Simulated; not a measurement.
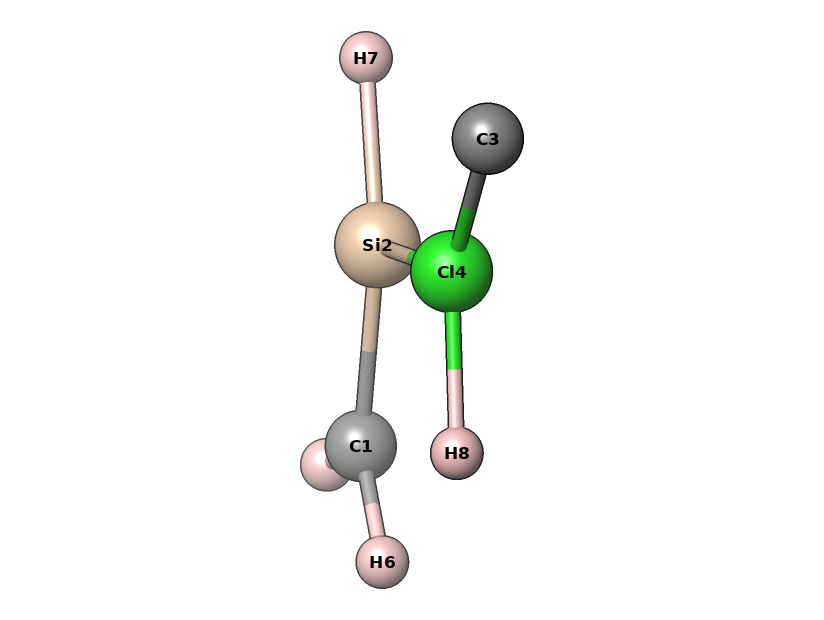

Si2 lies behind Cl4. The molecule seen a little off the Cl4–Si2 bond, Cl4 in front. Distant atoms are faded towards the background colour. Charge +1, singlet. Computed geometry: PBE0-D4/def2-TZVP optimisation. No frequency run is at hand to confirm it as a minimum.

What is the torsion angle C3–Cl4–Si2–C1? The sign is positive where the front bond must turn clockwise to cover the back bond.

180°, antiperiplanar (anti).

The PBE0-D4/def2-TZVP run behind this (8 atoms in its input) took 14 s of wall time on 2 threads of AMD EPYC 9B45. The host was shared, and the program was a development build.
